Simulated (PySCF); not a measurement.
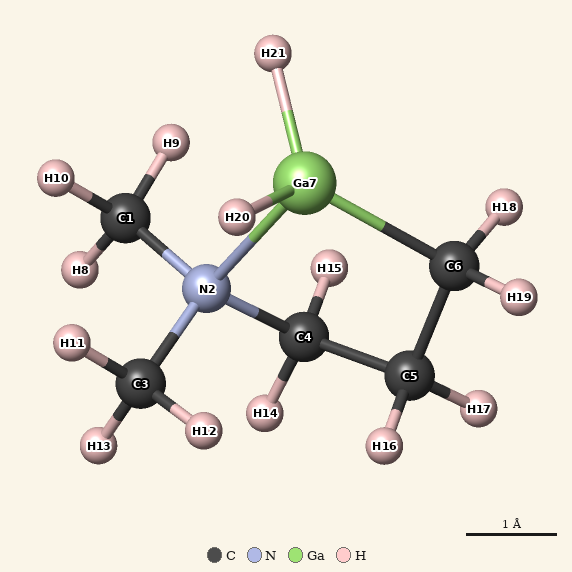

Starting structure of C5H14GaN. A ball-and-stick model, seen at a tilt.

The start comes from GFN2-xTB. Its atoms were then displaced at random by about 0.01 Å.

Level of theory: PBE0-D3(BJ)/def2-SVP geometry optimisation, gas phase in PySCF 2.14.0, density-fitted response routines.

```xyz
21

C    -1.4123    1.4332   -0.2378
N    -0.6535    0.2615    0.0451
C    -1.5290   -0.7639    0.6088
C     0.0521   -0.2196   -1.1693
C     1.1842   -1.1436   -0.8173
C     2.1593   -0.3799    0.1105
Ga    0.9845    0.6511    1.3914
H    -2.2041    1.2621   -0.9828
H    -0.7747    2.2449   -0.6038
H    -1.8895    1.8173    0.6920
H    -1.9979   -0.3692    1.5226
H    -0.9001   -1.6198    0.9193
H    -2.3056   -1.0733   -0.1046
H    -0.7180   -0.7232   -1.8184
H     0.4182    0.6392   -1.6899
H     0.8148   -2.0200   -0.2978
H     1.6752   -1.4514   -1.7337
H     2.7518    0.3102   -0.4959
H     2.8740   -1.1043    0.5445
H     0.4070    0.0591    2.7273
H     0.9923    2.2119    1.4128
```

> Where does the relaxation end?

The energy falls by 0.153 eV in 7 geometry steps. The atom that moves furthest after the best rigid fit is H20 (0.12 Å). Largest moves by element: H 0.12 Å, C 0.05 Å, Ga 0.02 Å, N 0.02 Å. Some distances before and after: C1–N2 1.424 → 1.461 Å, C4–H15 1.069 → 1.102 Å, N2–Ga7 2.156 → 2.181 Å, Ga7–H21 1.561 → 1.586 Å. Bond angles that change, for instance: H20–Ga7–H21 111.5° → 117.9°, C6–Ga7–H20 124.1° → 119.4°, Ga7–C6–H19 117.4° → 113.3°.

Final geometry:

```xyz
21

C    -1.4471    1.4681   -0.2445
N    -0.6684    0.2650    0.0413
C    -1.5285   -0.7669    0.6211
C     0.0226   -0.2311   -1.1684
C     1.2009   -1.1230   -0.8032
C     2.1598   -0.3776    0.1262
Ga    0.9982    0.6629    1.3910
H    -2.2323    1.2665   -0.9966
H    -0.7836    2.2596   -0.6165
H    -1.9243    1.8276    0.6773
H    -1.9769   -0.3934    1.5511
H    -0.9394   -1.6582    0.8690
H    -2.3318   -1.0510   -0.0842
H    -0.7045   -0.7374   -1.8316
H     0.3983    0.6534   -1.7081
H     0.8282   -2.0415   -0.3170
H     1.6776   -1.4616   -1.7407
H     2.7868    0.3180   -0.4569
H     2.8424   -1.0749    0.6348
H     0.4834   -0.0292    2.7217
H     1.0675    2.2471    1.3571
```

The end point in the same view:

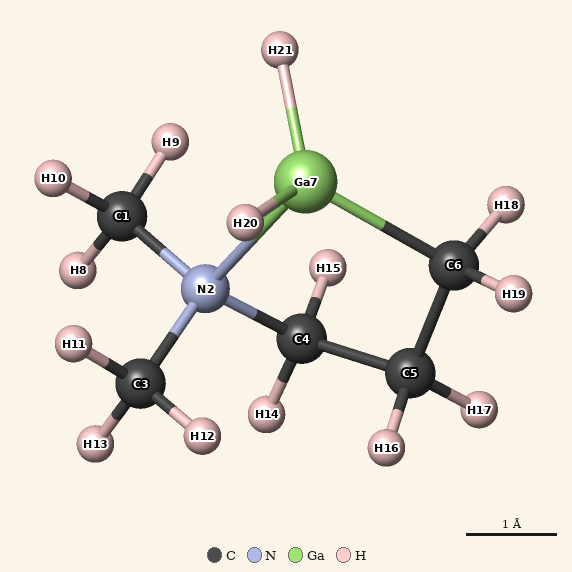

Cost: the PBE0-D3(BJ)/def2-SVP geometry optimisation behind this (21 atoms in its input) took 6.4 min of wall time on one thread of Intel Xeon at 2.5 GHz, with a peak memory of 0.89 GiB. The host was shared, so the time is rough.
